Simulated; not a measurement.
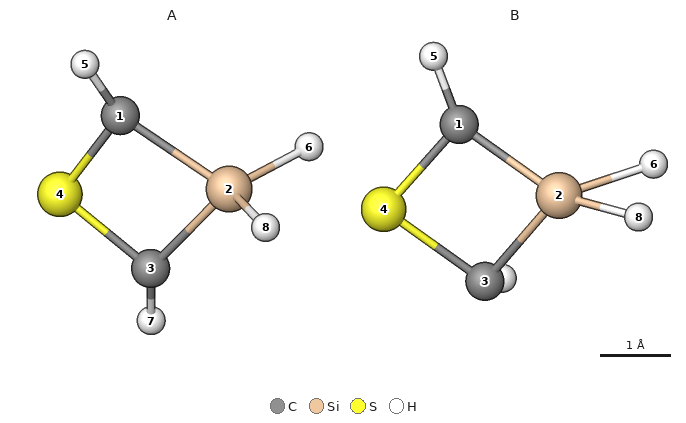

Two geometries of C$_{2}$H$_{4}$SSi, drawn at one scale. One is the start of a relaxation, the other its converged end. Style: ball-and-stick. Shown from a free direction.

These are results of RKS PBE-D4/def2-SVP, not measurements. (force threshold 0.03 eV/Å; at most 250 steps)

### Which geometry has the lower energy?

Structure A is the relaxed one. It is one of the separated reactants of a reaction. The largest move after the best rigid fit is that of H7, 0.63 Å. By element the largest moves are H 0.63 Å, S 0.43 Å, C 0.26 Å, Si 0.25 Å. Some distances before and after: C1–Si2 1.758 → 1.885 Å, C3–S4 1.810 → 1.691 Å, Si2–H8 1.420 → 1.506 Å, C1–S4 1.729 → 1.691 Å. Bond angles that change, for instance: H6–Si2–H8 60.0° → 108.9°, Si2–C3–H7 111.1° → 142.6°, C1–Si2–H8 143.7° → 115.6°. The energy falls by 270.7 kJ/mol in 6 accepted moves (7 points after the start). The largest force component goes from 2.5 to 0.011 eV/Å. The line search rejected the trial step at point 6 of the run.

Timing: the run behind this (8 atoms in its input) took 14 s of wall time on 2 threads of Arm Neoverse V1. The command was `dft run in.yaml --threads 2 --pin off --events-out ev --progress --plain --max-ram 4352MiB`. The host was shared, and the program was a development build.
